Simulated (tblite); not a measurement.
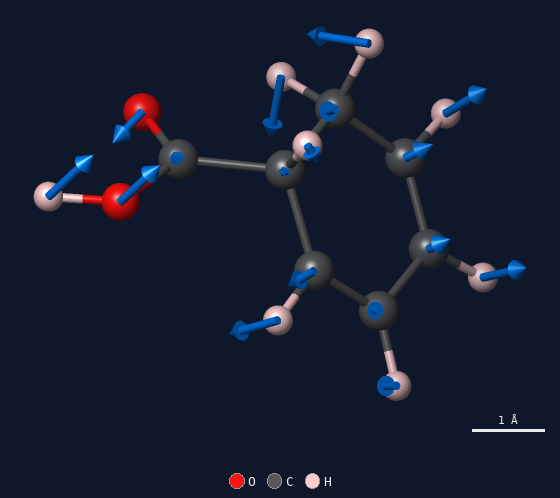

This is a relaxation of C7H8O2. The starting structure is drawn; blue arrows show the displacements, magnified 2 times. The two geometries are superimposed by the best rigid fit.

Style: ball-and-stick. Shown at a tilt.

Method: GFN2-xTB geometry optimisation, gas phase (tblite). 

**What did the optimiser do to the structure, and how much energy did it gain?**

An H atom moves most after the best rigid fit: 0.54 Å. By element the largest moves are H 0.54 Å, O 0.48 Å, C 0.28 Å. Among the contacts that change: C–C 1.460 → 1.533 Å, C–O 1.267 → 1.201 Å, C–O 1.405 → 1.339 Å, C–H 1.150 → 1.098 Å. Among the angles between lasting bonds that change: C–O–H 123.3° → 110.5°, O–C–C 120.3° → 111.7°, O–C–C 118.6° → 125.7°. Groups turn about C–C by about 25°, C–C by about 20°. The energy falls by 0.966 eV in 106 geometry steps.

Cost: the GFN2-xTB geometry optimisation behind this (17 atoms in its input) took 0.66 s of wall time on one thread of Arm Neoverse V1, with a peak memory of 0.18 GiB. The host was shared with other jobs.
